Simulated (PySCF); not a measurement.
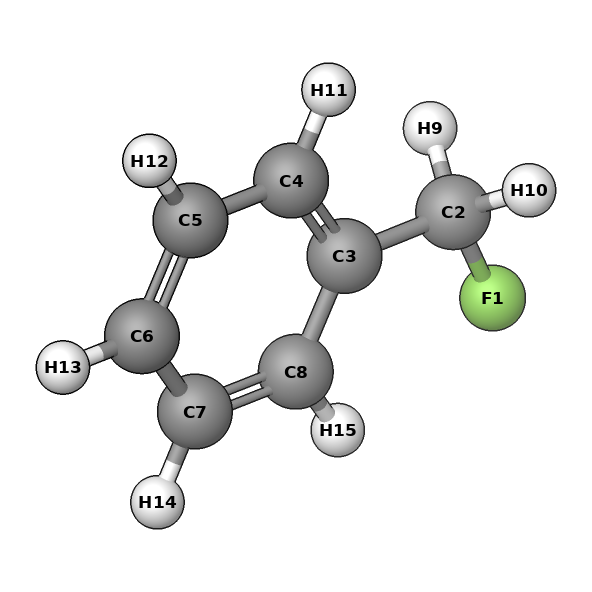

Computed geometry: PBE0-D3(BJ)/def2-SVP optimisation. No frequency run is at hand to confirm it as a minimum. Properties computed with B3LYP/def2-TZVP indirect spin-spin coupling, non-relativistic, gas phase (PySCF 2.14.0). Isotopes: 13C, 19F, 1H.

Give the spin–spin coupling constants of these pairs, with the number of bonds between them: F1/C2, F1/H9, F1/C3, F1/H10, F1/C4, F1/C8.

| pair | bonds apart | J (Hz) |
| --- | --- | --- |
| F1, C2 | 1 | −269.9 |
| F1, H9 | 2 | 49.5 |
| F1, C3 | 2 | 16.4 |
| F1, H10 | 2 | 49.5 |
| F1, C4 | 3 | 5.0 |
| F1, C8 | 3 | 18.2 |

Density functionals are unreliable for couplings to fluorine, so those rows may be far off.

The B3LYP/def2-TZVP indirect spin-spin coupling run behind this (15 atoms in its input) took 86 s of wall time on one thread (processor not recorded).
